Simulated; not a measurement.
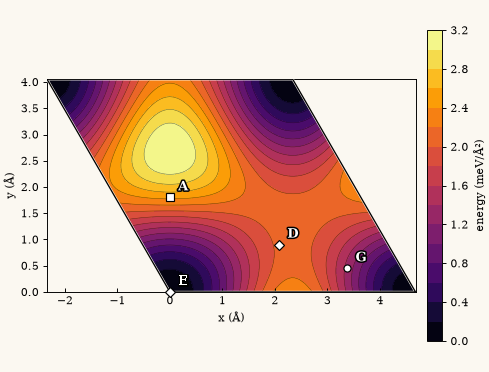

A bilayer of two CdTe sheets of the honeycomb type, the upper one turned by 180 degrees about the normal (4 atoms in the cell). 
- The upper layer of a bilayer is slid over the lower one; relaxed at each slide: nothing; the origin of the map has Te4 above Cd1; the distance between the facing planes is held at 4.25 Å.
- Places are given modulo a cell vector. The map is drawn in real space over the plane of the slide.
- The grid has 9 × 9 points; 19 points were computed and 62 follow by symmetry.
- All energies are given in meV/Å² relative to the lowest grid point.
- At a held distance the lowest stacking need not be the one that binds best once the distance relaxes.
- The calculation used DFT PBE+D3(BJ), scalar-relativistic, plane waves, PAW. Settings: cutoff 420 eV, k-mesh 6×6×1, gaussian smearing 0.05 eV, no spin polarisation.

The picture shows filled contours, the outline of one cell of the plane, lettered points. Between grid points the surface is interpolated.

> What kind of point is each of A, E, G: minimum, saddle, maximum or slope?

A: on a slope; E: minimum; G: on a slope. (In these two coordinates alone; a stationary point may lie a little off the grid point.)

> Rank the lettered points by energy, lowest first.

E (0.00 meV/Å²), G (1.34 meV/Å²), D (2.04 meV/Å²), A (2.44 meV/Å²).

PAW datasets: the set soft_1.

Cost: the run behind this (4 atoms in its input) took 8.6 min of wall time on one thread of Arm Neoverse V2. Launch command: `dft run input.yaml --threads 1 --pin off --max-ram 3072MiB --backend cpu --events-out ev --progress --plain --runs-dir out`. The host was shared, and the program was a development build.
